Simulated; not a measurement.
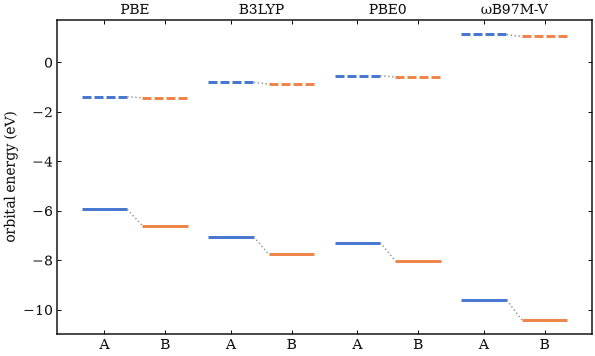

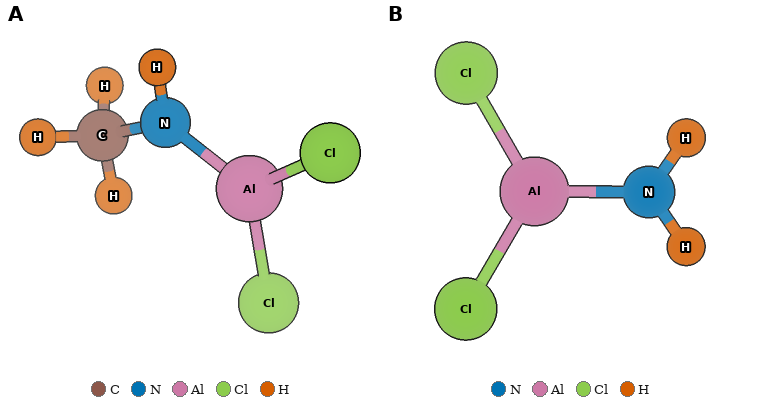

One change: A, CH₄AlCl₂N (SMILES C[NH][Al]([Cl])[Cl]), becomes B, AlNH₂Cl₂ (SMILES [NH2][Al]([Cl])[Cl]). CH₃ on N is replaced by H. HOMO (solid) and LUMO (dashed) computed in def2-TZVPP at PBE0-D4/def2-TZVP geometries, both minima by their frequencies, gas phase. Empty levels above zero depend strongly on the basis.

Q: What does the change do to HOMO and LUMO?

A: PBE: the HOMO falls by 0.66 eV, the LUMO falls by 0.05 eV, and the separation goes from 4.56 to 5.16 eV. B3LYP: the HOMO falls by 0.71 eV, the LUMO falls by 0.07 eV, and the separation goes from 6.25 to 6.89 eV. PBE0: the HOMO falls by 0.74 eV, the LUMO falls by 0.06 eV, and the separation goes from 6.75 to 7.43 eV. ωB97M-V: the HOMO falls by 0.80 eV, the LUMO falls by 0.08 eV, and the separation goes from 10.74 to 11.46 eV.

Q: Do the functionals agree on the effect?

A: They agree on the direction for both levels; the HOMO shift lies between −0.80 and −0.66 eV and the LUMO shift between −0.08 and −0.05 eV, while the separations themselves differ by up to 6.3 eV between functionals.

Note: one conformer of each flexible molecule.
